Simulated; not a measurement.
## GaNH₄: molecular dynamics (part 1 of 4)

System: GaNH₄.
Method: RKS BHLYP/def2-SVP.

It belongs to a series of runs on one base structure; here: dynamics from the highest image of the converged band. Figures and captions count atoms from 1; the log counts them from 0 in places.

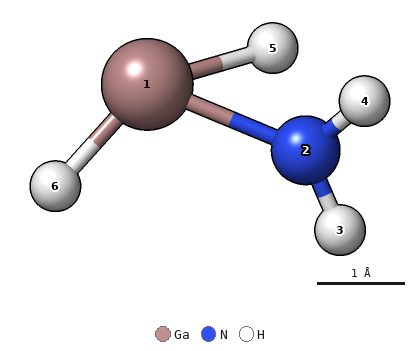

The starting structure (ball-and-stick view, seen at a tilt; atoms are numbered from 1 in the order of the input). Sticks mark near contacts. Bond lengths as drawn: Ga–H 1.58 to 1.66 Å, Ga–N 1.99 Å and H–N 1.01 to 1.02 Å.

Input:
```yaml
crystal:
  periodic: [false, false, false]
  atoms:
    - { symbol: Ga, position_ang: [0.364406, 0.386707, -0.278626] }
    - { symbol: "N", position_ang: [1.059161, -0.046728, 1.535067] }
    - { symbol: H, position_ang: [0.711965, -0.617734, 2.304232] }
    - { symbol: H, position_ang: [1.845128, 0.502403, 1.857625] }
    - { symbol: H, position_ang: [1.774067, -0.314847, 0.237549] }
    - { symbol: H, position_ang: [-1.191328, 0.090198, -0.333147] }
basis:
  gaussian: { orbitals: def2-SVP }
hamiltonian:
  xc: { name: BHLYP }
md:
  timestep: 0.5
  n_steps: 200
  ensemble: nve
  temperature: 100.0
  initial_velocities: maxwell_boltzmann
  seed: 6862
```

Run on 1 thread of Arm Neoverse V2, 24 GiB of memory available, shared host.

Launch command:
```bash
dft run input.yaml --threads 1 --pin off --max-ram 2048MiB --backend cpu --events-out ev --progress --plain --runs-dir out
```

Log:
```
Engine: dft, aarch64-unknown-linux-gnu
Functional definition: BHLYP
  parameter a = 0.5
  exchange = (1 - a)*b88_x + a*exact_x
  correlation = lyp_c
718 factors; integrals over basis functions are off by at most 3.5e-4 eV
mean field evaluation 1: about -53915.2870 eV, gradient 4.9e1 eV
mean field evaluation 2: about -53902.4407 eV, gradient 8.3e1 eV
mean field evaluation 4: about -53920.6610 eV, gradient 1.9e0 eV
mean field evaluation 8: about -53920.6894 eV, gradient 1.9e-1 eV
mean field evaluation 16: about -53920.6895 eV, gradient 7.9e-5 eV
mean field -53920.68951269 eV, -1981.5487908352 hartree, gradient 1.3e-5 eV, S^2 0.000000; 0 other end points of the search recorded, 0 dependent functions left out
the calculation of the forces begins
reference -53920.68965858 eV, -1981.5487961967 hartree; 21, 21 occupied and 45, 45 virtual orbitals, 718 factors
md step     0: t =     0.00 fs  T =   100.0 K  F+E_penalty+E_count = -53920.68951269 eV  E_kin = 0.051704 eV  conserved = -53920.63780869 eV  (28 SCF iters)
these checks for a lower state are left out or cut short: starts, cluster_reference, orbital_swaps, neighbouring_geometries, increment
718 factors; integrals over basis functions are off by at most 3.5e-4 eV
mean field -53920.68684454 eV, -1981.5486927826 hartree, gradient 2.0e-5 eV, S^2 0.000000; 0 other end points of the search recorded, 0 dependent functions left out
the calculation of the forces begins
reference -53920.68699043 eV, -1981.5486981441 hartree; 21, 21 occupied and 45, 45 virtual orbitals, 718 factors
md step     1: t =     0.50 fs  T =    95.0 K  F+E_penalty+E_count = -53920.68684454 eV  E_kin = 0.049120 eV  conserved = -53920.63772498 eV  (25 SCF iters)
[... from here on the SCF iterations and repeated set-up lines of each step are left out, up to the last step ...]
md step     2: t =     1.00 fs  T =    82.1 K  F+E_penalty+E_count = -53920.68000072 eV  E_kin = 0.042452 eV  conserved = -53920.63754836 eV  (25 SCF iters)
md step     3: t =     1.50 fs  T =    66.4 K  F+E_penalty+E_count = -53920.67169024 eV  E_kin = 0.034338 eV  conserved = -53920.63735273 eV  (25 SCF iters)
md step     4: t =     2.00 fs  T =    53.7 K  F+E_penalty+E_count = -53920.66496036 eV  E_kin = 0.027754 eV  conserved = -53920.63720608 eV  (26 SCF iters)
md step     5: t =     2.50 fs  T =    48.3 K  F+E_penalty+E_count = -53920.66211332 eV  E_kin = 0.024961 eV  conserved = -53920.63715250 eV  (26 SCF iters)
md step     6: t =     3.00 fs  T =    51.8 K  F+E_penalty+E_count = -53920.66399542 eV  E_kin = 0.026792 eV  conserved = -53920.63720374 eV  (26 SCF iters)
md step     7: t =     3.50 fs  T =    62.8 K  F+E_penalty+E_count = -53920.66980442 eV  E_kin = 0.032466 eV  conserved = -53920.63733824 eV  (27 SCF iters)
md step     8: t =     4.00 fs  T =    77.2 K  F+E_penalty+E_count = -53920.67744396 eV  E_kin = 0.039941 eV  conserved = -53920.63750341 eV  (27 SCF iters)
md step     9: t =     4.50 fs  T =    90.4 K  F+E_penalty+E_count = -53920.68436743 eV  E_kin = 0.046740 eV  conserved = -53920.63762698 eV  (27 SCF iters)
md step    10: t =     5.00 fs  T =    98.8 K  F+E_penalty+E_count = -53920.68871952 eV  E_kin = 0.051081 eV  conserved = -53920.63763899 eV  (27 SCF iters)
md step    11: t =     5.50 fs  T =   102.3 K  F+E_penalty+E_count = -53920.69040897 eV  E_kin = 0.052904 eV  conserved = -53920.63750535 eV  (27 SCF iters)
md step    12: t =     6.00 fs  T =   105.1 K  F+E_penalty+E_count = -53920.69160506 eV  E_kin = 0.054351 eV  conserved = -53920.63725424 eV  (26 SCF iters)
md step    13: t =     6.50 fs  T =   114.7 K  F+E_penalty+E_count = -53920.69626025 eV  E_kin = 0.059285 eV  conserved = -53920.63697561 eV  (26 SCF iters)
md step    14: t =     7.00 fs  T =   139.1 K  F+E_penalty+E_count = -53920.70871940 eV  E_kin = 0.071945 eV  conserved = -53920.63677410 eV  (26 SCF iters)
md step    15: t =     7.50 fs  T =   184.6 K  F+E_penalty+E_count = -53920.73213709 eV  E_kin = 0.095437 eV  conserved = -53920.63669973 eV  (26 SCF iters)
md step    16: t =     8.00 fs  T =   253.4 K  F+E_penalty+E_count = -53920.76773426 eV  E_kin = 0.131026 eV  conserved = -53920.63670864 eV  (32 SCF iters)
md step    17: t =     8.50 fs  T =   345.8 K  F+E_penalty+E_count = -53920.81548324 eV  E_kin = 0.178797 eV  conserved = -53920.63668583 eV  (31 SCF iters)
md step    18: t =     9.00 fs  T =   462.9 K  F+E_penalty+E_count = -53920.87587376 eV  E_kin = 0.239356 eV  conserved = -53920.63651745 eV  (31 SCF iters)
md step    19: t =     9.50 fs  T =   610.3 K  F+E_penalty+E_count = -53920.95169615 eV  E_kin = 0.315530 eV  conserved = -53920.63616619 eV  (31 SCF iters)
md step    20: t =    10.00 fs  T =   798.8 K  F+E_penalty+E_count = -53921.04872336 eV  E_kin = 0.413000 eV  conserved = -53920.63572350 eV  (27 SCF iters)
md step    21: t =    10.50 fs  T =  1042.5 K  F+E_penalty+E_count = -53921.17449276 eV  E_kin = 0.539039 eV  conserved = -53920.63545334 eV  (31 SCF iters)
md step    22: t =    11.00 fs  T =  1351.3 K  F+E_penalty+E_count = -53921.33454003 eV  E_kin = 0.698688 eV  conserved = -53920.63585252 eV  (31 SCF iters)
md step    23: t =    11.50 fs  T =  1717.0 K  F+E_penalty+E_count = -53921.52540943 eV  E_kin = 0.887772 eV  conserved = -53920.63763718 eV  (31 SCF iters)
md step    24: t =    12.00 fs  T =  2095.7 K  F+E_penalty+E_count = -53921.72497644 eV  E_kin = 1.083582 eV  conserved = -53920.64139419 eV  (31 SCF iters)
md step    25: t =    12.50 fs  T =  2397.1 K  F+E_penalty+E_count = -53921.88581225 eV  E_kin = 1.239379 eV  conserved = -53920.64643336 eV  (30 SCF iters)
md step    26: t =    13.00 fs  T =  2512.9 K  F+E_penalty+E_count = -53921.94832151 eV  E_kin = 1.299271 eV  conserved = -53920.64905049 eV  (29 SCF iters)
md step    27: t =    13.50 fs  T =  2419.7 K  F+E_penalty+E_count = -53921.89479215 eV  E_kin = 1.251098 eV  conserved = -53920.64369429 eV  (30 SCF iters)
md step    28: t =    14.00 fs  T =  2291.1 K  F+E_penalty+E_count = -53921.81727614 eV  E_kin = 1.184570 eV  conserved = -53920.63270582 eV  (31 SCF iters)
md step    29: t =    14.50 fs  T =  2395.4 K  F+E_penalty+E_count = -53921.86949778 eV  E_kin = 1.238533 eV  conserved = -53920.63096445 eV  (30 SCF iters)
md step    30: t =    15.00 fs  T =  2768.9 K  F+E_penalty+E_count = -53922.07367311 eV  E_kin = 1.431647 eV  conserved = -53920.64202639 eV  (31 SCF iters)
md step    31: t =    15.50 fs  T =  3147.7 K  F+E_penalty+E_count = -53922.27840192 eV  E_kin = 1.627494 eV  conserved = -53920.65090777 eV  (31 SCF iters)
md step    32: t =    16.00 fs  T =  3283.9 K  F+E_penalty+E_count = -53922.34854606 eV  E_kin = 1.697899 eV  conserved = -53920.65064698 eV  (31 SCF iters)
md step    33: t =    16.50 fs  T =  3144.1 K  F+E_penalty+E_count = -53922.27145024 eV  E_kin = 1.625602 eV  conserved = -53920.64584827 eV  (30 SCF iters)
md step    34: t =    17.00 fs  T =  2833.5 K  F+E_penalty+E_count = -53922.10626040 eV  E_kin = 1.465011 eV  conserved = -53920.64124935 eV  (30 SCF iters)
md step    35: t =    17.50 fs  T =  2472.5 K  F+E_penalty+E_count = -53921.91669600 eV  E_kin = 1.278390 eV  conserved = -53920.63830637 eV  (30 SCF iters)
md step    36: t =    18.00 fs  T =  2145.3 K  F+E_penalty+E_count = -53921.74591372 eV  E_kin = 1.109189 eV  conserved = -53920.63672448 eV  (30 SCF iters)
md step    37: t =    18.50 fs  T =  1899.8 K  F+E_penalty+E_count = -53921.61813965 eV  E_kin = 0.982256 eV  conserved = -53920.63588348 eV  (31 SCF iters)
md step    38: t =    19.00 fs  T =  1762.7 K  F+E_penalty+E_count = -53921.54676894 eV  E_kin = 0.911404 eV  conserved = -53920.63536515 eV  (27 SCF iters)
md step    39: t =    19.50 fs  T =  1750.8 K  F+E_penalty+E_count = -53921.54026868 eV  E_kin = 0.905253 eV  conserved = -53920.63501579 eV  (31 SCF iters)
md step    40: t =    20.00 fs  T =  1875.1 K  F+E_penalty+E_count = -53921.60436731 eV  E_kin = 0.969488 eV  conserved = -53920.63487900 eV  (31 SCF iters)
md step    41: t =    20.50 fs  T =  2139.4 K  F+E_penalty+E_count = -53921.74129896 eV  E_kin = 1.106153 eV  conserved = -53920.63514591 eV  (30 SCF iters)
md step    42: t =    21.00 fs  T =  2535.0 K  F+E_penalty+E_count = -53921.94683525 eV  E_kin = 1.310673 eV  conserved = -53920.63616191 eV  (30 SCF iters)
md step    43: t =    21.50 fs  T =  3030.1 K  F+E_penalty+E_count = -53922.20514853 eV  E_kin = 1.566685 eV  conserved = -53920.63846366 eV  (30 SCF iters)
md step    44: t =    22.00 fs  T =  3556.0 K  F+E_penalty+E_count = -53922.48132285 eV  E_kin = 1.838609 eV  conserved = -53920.64271381 eV  (29 SCF iters)
md step    45: t =    22.50 fs  T =  3992.4 K  F+E_penalty+E_count = -53922.71333054 eV  E_kin = 2.064208 eV  conserved = -53920.64912304 eV  (29 SCF iters)
md step    46: t =    23.00 fs  T =  4173.8 K  F+E_penalty+E_count = -53922.81358670 eV  E_kin = 2.158015 eV  conserved = -53920.65557216 eV  (29 SCF iters)
md step    47: t =    23.50 fs  T =  3969.9 K  F+E_penalty+E_count = -53922.70767572 eV  E_kin = 2.052598 eV  conserved = -53920.65507769 eV  (29 SCF iters)
md step    48: t =    24.00 fs  T =  3472.3 K  F+E_penalty+E_count = -53922.43601906 eV  E_kin = 1.795313 eV  conserved = -53920.64070631 eV  (29 SCF iters)
md step    49: t =    24.50 fs  T =  3098.1 K  F+E_penalty+E_count = -53922.22664747 eV  E_kin = 1.601846 eV  conserved = -53920.62480119 eV  (30 SCF iters)
md step    50: t =    25.00 fs  T =  3232.0 K  F+E_penalty+E_count = -53922.30204102 eV  E_kin = 1.671083 eV  conserved = -53920.63095844 eV  (30 SCF iters)
md step    51: t =    25.50 fs  T =  3731.3 K  F+E_penalty+E_count = -53922.57804883 eV  E_kin = 1.929229 eV  conserved = -53920.64881979 eV  (30 SCF iters)
md step    52: t =    26.00 fs  T =  4131.0 K  F+E_penalty+E_count = -53922.79167244 eV  E_kin = 2.135903 eV  conserved = -53920.65576932 eV  (29 SCF iters)
md step    53: t =    26.50 fs  T =  4174.0 K  F+E_penalty+E_count = -53922.80997270 eV  E_kin = 2.158117 eV  conserved = -53920.65185543 eV  (29 SCF iters)
md step    54: t =    27.00 fs  T =  3901.1 K  F+E_penalty+E_count = -53922.66245508 eV  E_kin = 2.017046 eV  conserved = -53920.64540949 eV  (29 SCF iters)
md step    55: t =    27.50 fs  T =  3464.8 K  F+E_penalty+E_count = -53922.43194369 eV  E_kin = 1.791464 eV  conserved = -53920.64047980 eV  (30 SCF iters)
md step    56: t =    28.00 fs  T =  3000.5 K  F+E_penalty+E_count = -53922.18885528 eV  E_kin = 1.551361 eV  conserved = -53920.63749471 eV  (30 SCF iters)
md step    57: t =    28.50 fs  T =  2596.9 K  F+E_penalty+E_count = -53921.97850604 eV  E_kin = 1.342686 eV  conserved = -53920.63581996 eV  (27 SCF iters)
md step    58: t =    29.00 fs  T =  2306.7 K  F+E_penalty+E_count = -53921.82752510 eV  E_kin = 1.192651 eV  conserved = -53920.63487415 eV  (30 SCF iters)
md step    59: t =    29.50 fs  T =  2160.5 K  F+E_penalty+E_count = -53921.75143540 eV  E_kin = 1.117073 eV  conserved = -53920.63436203 eV  (30 SCF iters)
md step    60: t =    30.00 fs  T =  2174.8 K  F+E_penalty+E_count = -53921.75869362 eV  E_kin = 1.124441 eV  conserved = -53920.63425249 eV  (31 SCF iters)
md step    61: t =    30.50 fs  T =  2352.4 K  F+E_penalty+E_count = -53921.85101119 eV  E_kin = 1.216272 eV  conserved = -53920.63473968 eV  (31 SCF iters)
md step    62: t =    31.00 fs  T =  2677.1 K  F+E_penalty+E_count = -53922.02042198 eV  E_kin = 1.384180 eV  conserved = -53920.63624236 eV  (30 SCF iters)
md step    63: t =    31.50 fs  T =  3102.1 K  F+E_penalty+E_count = -53922.24327333 eV  E_kin = 1.603888 eV  conserved = -53920.63938518 eV  (30 SCF iters)
md step    64: t =    32.00 fs  T =  3534.0 K  F+E_penalty+E_count = -53922.47195474 eV  E_kin = 1.827232 eV  conserved = -53920.64472321 eV  (30 SCF iters)
md step    65: t =    32.50 fs  T =  3825.7 K  F+E_penalty+E_count = -53922.62965952 eV  E_kin = 1.978062 eV  conserved = -53920.65159706 eV  (30 SCF iters)
md step    66: t =    33.00 fs  T =  3811.4 K  F+E_penalty+E_count = -53922.62631760 eV  E_kin = 1.970656 eV  conserved = -53920.65566187 eV  (29 SCF iters)
md step    67: t =    33.50 fs  T =  3441.0 K  F+E_penalty+E_count = -53922.42781307 eV  E_kin = 1.779126 eV  conserved = -53920.64868748 eV  (30 SCF iters)
md step    68: t =    34.00 fs  T =  2961.4 K  F+E_penalty+E_count = -53922.16262384 eV  E_kin = 1.531179 eV  conserved = -53920.63144529 eV  (30 SCF iters)
md step    69: t =    34.50 fs  T =  2813.2 K  F+E_penalty+E_count = -53922.08062921 eV  E_kin = 1.454525 eV  conserved = -53920.62610407 eV  (30 SCF iters)
md step    70: t =    35.00 fs  T =  3120.7 K  F+E_penalty+E_count = -53922.25451761 eV  E_kin = 1.613514 eV  conserved = -53920.64100390 eV  (24 SCF iters)
md step    71: t =    35.50 fs  T =  3527.0 K  F+E_penalty+E_count = -53922.47707584 eV  E_kin = 1.823617 eV  conserved = -53920.65345927 eV  (24 SCF iters)
md step    72: t =    36.00 fs  T =  3668.7 K  F+E_penalty+E_count = -53922.54998922 eV  E_kin = 1.896856 eV  conserved = -53920.65313368 eV  (24 SCF iters)
md step    73: t =    36.50 fs  T =  3483.5 K  F+E_penalty+E_count = -53922.44833215 eV  E_kin = 1.801124 eV  conserved = -53920.64720865 eV  (24 SCF iters)
md step    74: t =    37.00 fs  T =  3094.0 K  F+E_penalty+E_count = -53922.24170386 eV  E_kin = 1.599741 eV  conserved = -53920.64196292 eV  (24 SCF iters)
md step    75: t =    37.50 fs  T =  2637.0 K  F+E_penalty+E_count = -53922.00215419 eV  E_kin = 1.363420 eV  conserved = -53920.63873447 eV  (24 SCF iters)
md step    76: t =    38.00 fs  T =  2205.8 K  F+E_penalty+E_count = -53921.77734121 eV  E_kin = 1.140509 eV  conserved = -53920.63683248 eV  (24 SCF iters)
md step    77: t =    38.50 fs  T =  1858.9 K  F+E_penalty+E_count = -53921.59664526 eV  E_kin = 0.961111 eV  conserved = -53920.63553473 eV  (24 SCF iters)
md step    78: t =    39.00 fs  T =  1636.2 K  F+E_penalty+E_count = -53921.48052404 eV  E_kin = 0.845963 eV  conserved = -53920.63456093 eV  (24 SCF iters)
md step    79: t =    39.50 fs  T =  1567.3 K  F+E_penalty+E_count = -53921.44433699 eV  E_kin = 0.810381 eV  conserved = -53920.63395627 eV  (24 SCF iters)
md step    80: t =    40.00 fs  T =  1670.1 K  F+E_penalty+E_count = -53921.49746713 eV  E_kin = 0.863525 eV  conserved = -53920.63394261 eV  (26 SCF iters)
md step    81: t =    40.50 fs  T =  1943.6 K  F+E_penalty+E_count = -53921.63979235 eV  E_kin = 1.004914 eV  conserved = -53920.63487827 eV  (24 SCF iters)
md step    82: t =    41.00 fs  T =  2357.7 K  F+E_penalty+E_count = -53921.85628066 eV  E_kin = 1.219003 eV  conserved = -53920.63727777 eV  (24 SCF iters)
md step    83: t =    41.50 fs  T =  2839.4 K  F+E_penalty+E_count = -53922.10979841 eV  E_kin = 1.468063 eV  conserved = -53920.64173562 eV  (24 SCF iters)
md step    84: t =    42.00 fs  T =  3260.5 K  F+E_penalty+E_count = -53922.33412836 eV  E_kin = 1.685786 eV  conserved = -53920.64834247 eV  (25 SCF iters)
md step    85: t =    42.50 fs  T =  3447.2 K  F+E_penalty+E_count = -53922.43724408 eV  E_kin = 1.782336 eV  conserved = -53920.65490788 eV  (25 SCF iters)
md step    86: t =    43.00 fs  T =  3261.0 K  F+E_penalty+E_count = -53922.34080834 eV  E_kin = 1.686089 eV  conserved = -53920.65471975 eV  (25 SCF iters)
md step    87: t =    43.50 fs  T =  2778.8 K  F+E_penalty+E_count = -53922.07806324 eV  E_kin = 1.436732 eV  conserved = -53920.64133158 eV  (25 SCF iters)
md step    88: t =    44.00 fs  T =  2390.8 K  F+E_penalty+E_count = -53921.86223116 eV  E_kin = 1.236158 eV  conserved = -53920.62607323 eV  (24 SCF iters)
md step    89: t =    44.50 fs  T =  2472.4 K  F+E_penalty+E_count = -53921.90902952 eV  E_kin = 1.278340 eV  conserved = -53920.63068940 eV  (24 SCF iters)
md step    90: t =    45.00 fs  T =  2921.0 K  F+E_penalty+E_count = -53922.15688874 eV  E_kin = 1.510253 eV  conserved = -53920.64663579 eV  (24 SCF iters)
md step    91: t =    45.50 fs  T =  3322.4 K  F+E_penalty+E_count = -53922.37136995 eV  E_kin = 1.717834 eV  conserved = -53920.65353598 eV  (25 SCF iters)
md step    92: t =    46.00 fs  T =  3427.4 K  F+E_penalty+E_count = -53922.42301529 eV  E_kin = 1.772107 eV  conserved = -53920.65090836 eV  (27 SCF iters)
md step    93: t =    46.50 fs  T =  3245.7 K  F+E_penalty+E_count = -53922.32400116 eV  E_kin = 1.678169 eV  conserved = -53920.64583247 eV  (28 SCF iters)
md step    94: t =    47.00 fs  T =  2891.8 K  F+E_penalty+E_count = -53922.13680004 eV  E_kin = 1.495157 eV  conserved = -53920.64164269 eV  (29 SCF iters)
md step    95: t =    47.50 fs  T =  2478.0 K  F+E_penalty+E_count = -53921.91988207 eV  E_kin = 1.281205 eV  conserved = -53920.63867718 eV  (28 SCF iters)
md step    96: t =    48.00 fs  T =  2090.0 K  F+E_penalty+E_count = -53921.71720681 eV  E_kin = 1.080626 eV  conserved = -53920.63658069 eV  (24 SCF iters)
md step    97: t =    48.50 fs  T =  1790.7 K  F+E_penalty+E_count = -53921.56097502 eV  E_kin = 0.925861 eV  conserved = -53920.63511376 eV  (27 SCF iters)
md step    98: t =    49.00 fs  T =  1624.6 K  F+E_penalty+E_count = -53921.47419046 eV  E_kin = 0.839982 eV  conserved = -53920.63420873 eV  (29 SCF iters)
md step    99: t =    49.50 fs  T =  1619.3 K  F+E_penalty+E_count = -53921.47114571 eV  E_kin = 0.837233 eV  conserved = -53920.63391262 eV  (28 SCF iters)
md step   100: t =    50.00 fs  T =  1783.2 K  F+E_penalty+E_count = -53921.55636949 eV  E_kin = 0.921985 eV  conserved = -53920.63438441 eV  (28 SCF iters)
md step   101: t =    50.50 fs  T =  2100.8 K  F+E_penalty+E_count = -53921.72210544 eV  E_kin = 1.086180 eV  conserved = -53920.63592561 eV  (28 SCF iters)
md step   102: t =    51.00 fs  T =  2524.1 K  F+E_penalty+E_count = -53921.94401834 eV  E_kin = 1.305042 eV  conserved = -53920.63897653 eV  (27 SCF iters)
md step   103: t =    51.50 fs  T =  2962.4 K  F+E_penalty+E_count = -53922.17558761 eV  E_kin = 1.531687 eV  conserved = -53920.64390073 eV  (27 SCF iters)
md step   104: t =    52.00 fs  T =  3278.5 K  F+E_penalty+E_count = -53922.34524564 eV  E_kin = 1.695102 eV  conserved = -53920.65014332 eV  (28 SCF iters)
md step   105: t =    52.50 fs  T =  3317.2 K  F+E_penalty+E_count = -53922.36956457 eV  E_kin = 1.715123 eV  conserved = -53920.65444185 eV  (27 SCF iters)
md step   106: t =    53.00 fs  T =  3009.4 K  F+E_penalty+E_count = -53922.20624990 eV  E_kin = 1.555981 eV  conserved = -53920.65026848 eV  (27 SCF iters)
md step   107: t =    53.50 fs  T =  2527.0 K  F+E_penalty+E_count = -53921.94248161 eV  E_kin = 1.306550 eV  conserved = -53920.63593195 eV  (26 SCF iters)
md step   108: t =    54.00 fs  T =  2261.4 K  F+E_penalty+E_count = -53921.79579607 eV  E_kin = 1.169251 eV  conserved = -53920.62654478 eV  (27 SCF iters)
md step   109: t =    54.50 fs  T =  2445.6 K  F+E_penalty+E_count = -53921.89940369 eV  E_kin = 1.264463 eV  conserved = -53920.63494040 eV  (27 SCF iters)
```

Cost: the BHLYP/def2-SVP dynamics run behind this (6 atoms in its input) needed 5 min of wall time on one thread of Arm Neoverse V2. The machine was shared with other jobs. The program was a development build.
